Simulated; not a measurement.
Single-point calculation, with input and output: Ge

The run: single-point calculation of Ge (Fd-3m, 2 atoms in the cell). Method and program: DFT, LDA, PAW with the program's default frozen-core files, scalar-relativistic, no spin polarisation.

Its volume is 0.55 times that of the source entry. It belongs to a series of runs on one base structure; here: volume scaled by 0.55, PAW files. Figures and captions count atoms from 1; the log counts them from 0 in places.

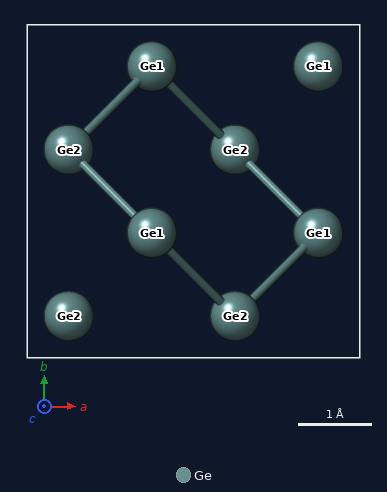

Figure 1. The structure (ball-and-stick view of the cell 4 times as large as that of the calculation, set on its symmetry axes, along the c axis; atoms are numbered from 1 in the order of the input). An atom can appear more than once, as a periodic image. Near neighbours in the periodic cell (some may lie outside the picture): Ge has 4 Ge at 1.99 Å.

Input file:
```yaml
crystal:
  lattice:
    - [0.0, 2.303144525, 2.303144525]
    - [2.303144525, 0.0, 2.303144525]
    - [2.303144525, 2.303144525, 0.0]
  atoms:
    - { symbol: Ge, position: [-0.125, -0.125, -0.125] }
    - { symbol: Ge, position: [0.125, 0.125, 0.125] }
kpoints:
  mp_grid: { grid: [13, 13, 13] }
scf:
  occupations: { method: fermi_dirac, width: 0.05 }
hamiltonian:
  xc: lda
  pseudopotentials: { kind: paw }
output:
  forces: true
  stress: true
  eigenvalues: true
  populations: true
  write_density: true
  write_potential: true
  elf: true
  volumetric_format: npy
```

Run as:
```bash
dft run input.yaml --threads 1 --pin off --max-ram 2048MiB --backend cpu --events-out ev --progress --plain --runs-dir out
```

What the program printed:
```
Engine: dft, aarch64-unknown-linux-gnu
Pseudopotentials: kind: paw
Pseudopotential: Ge, paw, valence charge 14, recommended cutoff 420 eV (normal), Ge.paw
Functional definition: SPW92
  exchange = slater_x
  correlation = pw_c
Crystal: 2 atoms, lattice volume = 24.434 Å³
Basis set: ecut = 420 eV, 531 PW (Γ)
Bands: 18, of which v1, the nominal top of the filled ones, is band 14 counted from 1 (13 counted from 0)
Symmetry: 48 space group operations
Space group: Fd-3m (ITA 227), of the structure as read, at distance tolerance 2.9e-5 Å
k-points: 84 of 2197
Non-local potential: Ge, projectors of the file, l = 0: 2, l = 1: 2, l = 2: 3, l = 3: 1
PAW form: soft (Blöchl's): semilocal exchange-correlation on the pseudo side does not see the compensation charge
PAW frozen core: Ge, regenerated for the run's functional, and the local potential with it (the file was generated under x = pbe(κ = 0.804, μ = 0.2195149727645171), c = pbe(β = 0.06672455060314922))
PAW one-centre angular grid: Ge, 590 points (default); XC on 64 Gauss nodes
Initial density: superposition of atomic densities (neutral atoms: chi_scale 0, normalization atom), corrected by the library's trained network
Initial wavefunctions: pseudopotential atomic-orbital guess
Functional: x = slater, c = lda
SCF iter   1: F=—  HF=-8425.403179 eV  |F-HF|=—  |Δ(HF+E_count)|=         —  Δρ=8.87e-3  dr2=1.39e-2  ethr=1.77e-3  ⟨swp⟩=5.7  Hψ=7071  notcnv=0
preconditioner: auto → Kerker (q_TF=auto, 2.791 Å⁻¹)  [metal: Δε(μ)=0.085 eV  Ē_g=27.236 eV  σ=0.050 eV  W_gap=0.37  n_scr=14 (ndim 8)  ℏωp=39.8 eV  f_vac=0.000  D(μ)=0.25/eV (n_scr^D=0)]
SCF iter   2: F=—  HF=-8425.399689 eV  |F-HF|=—  |Δ(HF+E_count)|=   3.49e-3  Δρ=5.23e-3  dr2=7.17e-3  ethr=4.96e-5  ⟨swp⟩=1.5  Hψ=2600  notcnv=0
SCF iter   3: F=—  HF=-8425.397214 eV  |F-HF|=—  |Δ(HF+E_count)|=   2.47e-3  Δρ=1.66e-3  dr2=5.82e-4  ethr=2.56e-5  ⟨swp⟩=2.0  Hψ=2154  notcnv=0
SCF iter   4: F=—  HF=-8425.396697 eV  |F-HF|=—  |Δ(HF+E_count)|=   5.17e-4  Δρ=6.48e-4  dr2=4.42e-5  ethr=2.08e-6  ⟨swp⟩=2.0  Hψ=2661  notcnv=0
SCF iter   5: F=—  HF=-8425.396699 eV  |F-HF|=—  |Δ(HF+E_count)|=   2.32e-6  Δρ=9.51e-5  dr2=1.83e-6  ethr=1.58e-7  ⟨swp⟩=2.9  Hψ=2669  notcnv=0
SCF iter   6: F=-8425.396700 eV  HF=-8425.396699 eV  |F-HF|=2.28e-8  |Δ(HF+E_count)|=   2.85e-7  Δρ=2.54e-5  dr2=8.88e-8  ethr=3.57e-10  ⟨swp⟩=5.9  Hψ=8554  notcnv=0
the search or the solves at the SCF's close seem to have found levels that the self-consistency loop had missed (the run counts 1). By its estimate they hold under 1e-12 electrons; where the run keeps them, the occupations were computed again with them
SCF 1 converged in 6 iterations: F = -8425.396700 eV  dr2 = 8.88e-8
  greatest PAW one-centre occupation: 0.999 electrons in one spin orbital (limit 2), on the Ge atom at site 1 (counted from 0), in its partial waves of l = 2
```

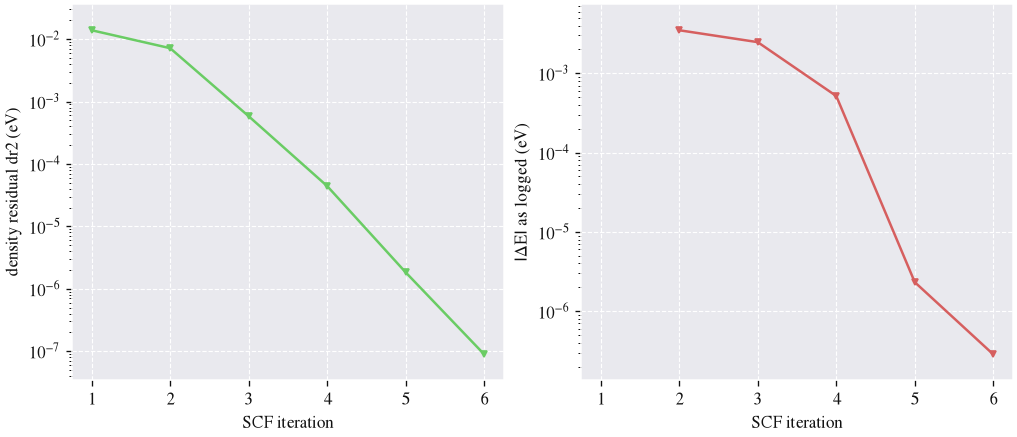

Figure 2. Convergence of the self-consistent field: density residual dr2 and size of the energy change against the SCF iteration. The residual falls at every step.

```
SCF converged after 6 iterations
Free energy (F): -8425.396700 eV
Harris-Foulkes:  -8425.396699 eV  (|F-HF|=2.28e-8)
Internal energy: -8425.394407 eV  (E = F + TS)
E sigma→0 (E₀):  -8425.395553 eV
Entropy (-TS):   -0.002292 eV (-1.146 meV/atom)
Fermi energy:    19.055483 eV
--- Per-component energies (eV) ---
  E_band       = -57.893073
  E_kinetic    = 250.352884
  E_local      = -3991.678885  (includes V_loc(G=0)·N_el)
  E_nonlocal   = 854.297481
  E_hartree    = 1806.099043
  E_xc         = -163.521003
  E_vxc        = -146.798881  (∫ρ·V_xc dr)
  E_paw        = -3884.202974  (= ΣΔE_a)
  E_vpaw       = -636.273664  (= ΣTr[D̂ρ^β])
  E_aug_tail   = 0.000464  (compensation charges beyond the density's cutoff)
  E_ewald      = -3300.558069
  E_core_change = 3.816652  (= ΣΔE_core)
  E_smearing   = -0.002292  (= −TS)
  E_closure    = 0.000000  (closes the sum)
  Σ components = -8425.396700   (vs F -8425.396700, Δ=0.00e0)
--- Forces (eV/Å), atoms counted from 1 ---
  atom   1  Ge     0.00000000     0.00000000    -0.00000000
  atom   2  Ge     0.00000000     0.00000000     0.00000000
  max |Σ_I F_I| component: 5.26e-17 eV/Å
--- Stress (GPa, compression-positive) ---
      165.249227      -0.000000       0.000000
        0.000000     165.249227      -0.000000
       -0.000000       0.000000     165.249227
  P = ⅓ Tr σ = 165.2492 GPa (1652.492 kbar)
--- Band table (eV; the first three rows and the last of 84) ---
  k-point 0: bands = ["-7.8197", "-7.8197", "-7.8197", "-7.7131", "-7.7131", "-6.8154", "-6.8154", "-6.8154", "-6.6179", "-6.6179", "0.2556", "19.7654", "19.7654", "19.7654", "22.0908", "22.0908", "22.0908", "25.9041"]
  k-point 1: bands = ["-7.8414", "-7.8414", "-7.8161", "-7.6836", "-7.6836", "-6.8249", "-6.8249", "-6.8221", "-6.6113", "-6.6113", "0.3813", "18.2401", "19.3794", "19.3794", "22.5532", "22.5532", "22.6560", "26.4370"]
  k-point 2: bands = ["-7.8740", "-7.8740", "-7.8064", "-7.6311", "-7.6311", "-6.8458", "-6.8458", "-6.8405", "-6.5972", "-6.5972", "0.7581", "15.7918", "18.6829", "18.6829", "22.7654", "23.3608", "23.3608", "27.4615"]
  k-point 83: bands = ["-8.0194", "-8.0065", "-7.5193", "-7.4139", "-7.2742", "-7.1648", "-7.1059", "-7.0083", "-6.4577", "-6.4454", "6.9919", "8.2358", "11.2801", "12.1202", "24.0104", "24.3268", "25.8567", "27.3879"]
--- Löwdin populations: 2 sites ---
  site symbol       q [e]
     0     Ge     13.9760
     1     Ge     13.9760
  spilling = 0.001712 (of n_electrons = 28.000000)
```

File populations.tsv:
```
# site	symbol	l	j	q
# orbitals = lowdin
# n_electrons = 28.000000
# spilling = 0.001712
0	Ge	0_4S	-	1.023827
0	Ge	1_4P	-	2.970862
0	Ge	2_3D	-	9.981338
1	Ge	0_4S	-	1.023827
1	Ge	1_4P	-	2.970862
1	Ge	2_3D	-	9.981338
```

File v_z.tsv:
```
# z_ang	v_es[eV]	v_tot[eV]
# format = dft-planar-average/11
# xc	lda
# density_cutoff_ev	1680
# datasets	Ge=:simpson_from_first_knot:soft:shift=-2816765
# lattice	0.000000000	2.303144525	2.303144525
# lattice	2.303144525	0.000000000	2.303144525
# lattice	2.303144525	2.303144525	0.000000000
# sites	2
# site	32	-0.575786131	-0.575786131	-0.575786131
# site	32	0.575786131	0.575786131	0.575786131
0.000000	4.253562e-1	-1.418994e1
0.135714	6.734748e-1	-1.385344e1
0.271428	1.429516e0	-1.285391e1
0.407142	2.697843e0	-1.123069e1
0.542856	4.385264e0	-9.101528e0
0.678570	6.260575e0	-6.695655e0
0.814285	8.089231e0	-4.257062e0
0.949999	9.834667e0	-1.869917e0
1.085713	1.156270e1	4.595165e-1
1.221427	1.325282e1	2.645909e0
1.357141	1.477058e1	4.523078e0
1.492855	1.585837e1	5.829350e0
1.628569	1.625719e1	6.302513e0
1.764283	1.585837e1	5.829350e0
1.899997	1.477058e1	4.523078e0
2.035711	1.325282e1	2.645909e0
2.171425	1.156270e1	4.595165e-1
2.307140	9.834667e0	-1.869917e0
2.442854	8.089231e0	-4.257062e0
2.578568	6.260575e0	-6.695655e0
2.714282	4.385264e0	-9.101528e0
2.849996	2.697843e0	-1.123069e1
2.985710	1.429516e0	-1.285391e1
3.121424	6.734748e-1	-1.385344e1
```

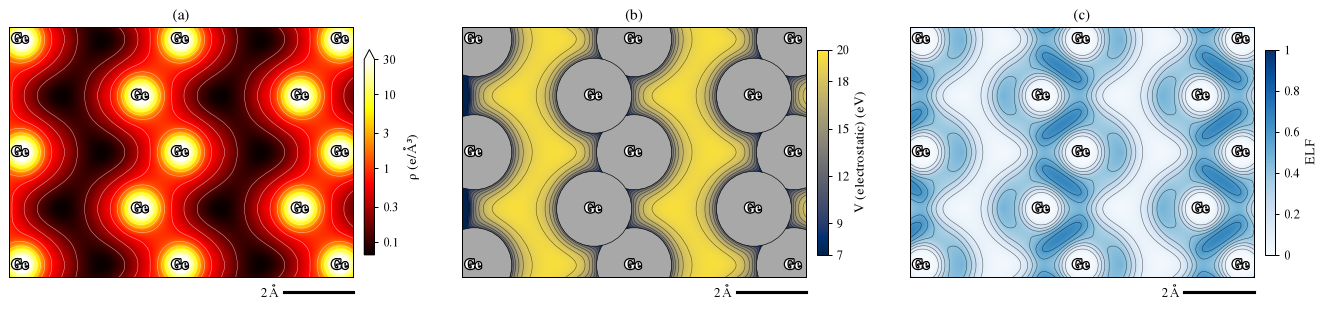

Figure 3. (a) valence pseudo-density; (b) electrostatic potential (local pseudopotential plus Hartree) felt by an electron; (c) electron localisation function on the (011) plane of the conventional cell. Grey discs, where drawn, cover atomic cores. Atoms in the plane: Ge. Ge–Ge (1.99 Å): ρ at the midpoint is about 0.99 e/Å³; the ELF peaks at about 0.65 between the atoms. Away from the nuclei the density in this plane falls to 0.07 e/Å³ at its lowest. Outside the cores the potential energy rises away from the atoms and is highest about 2.0 Å from the nearest atoms; outside the discs it spans about 12 eV, and its zero is arbitrary. In a PAW calculation such maps are meaningful between the atoms, not at the nuclei.

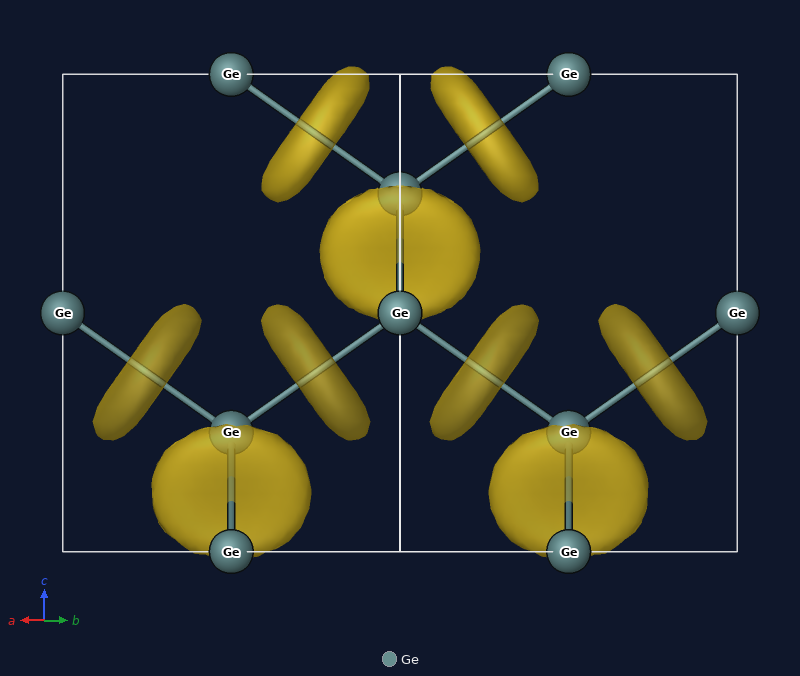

Figure 4. Isosurface of the ELF at 0.55 (yellow), seen along [110]. Core shells and regions of very low density are left out. Sticks mark near contacts. The outline is the cell set on symmetry axes. Profiles from the grid: Ge–Ge (1.99 Å): the ELF peaks at about 0.65 between the atoms.

Key numbers:

```tsv
quantity	value
outcome	converged
space group (tolerance 0.01 Å)	Fd-3m (227)
electrons treated	28
free energy	−8425.3967 eV
Fermi energy	19.055 eV
pressure	165.25 GPa
largest force (length of the vector)	under 0.001 eV/Å
hardware	1 thread of Arm Neoverse V1, 112 GiB of memory available, shared host
wall time	3.2 s
peak memory	0.3 GiB
```

Remarks:

The cell is under a pressure of 165 GPa at this level, so it is not at its equilibrium volume.
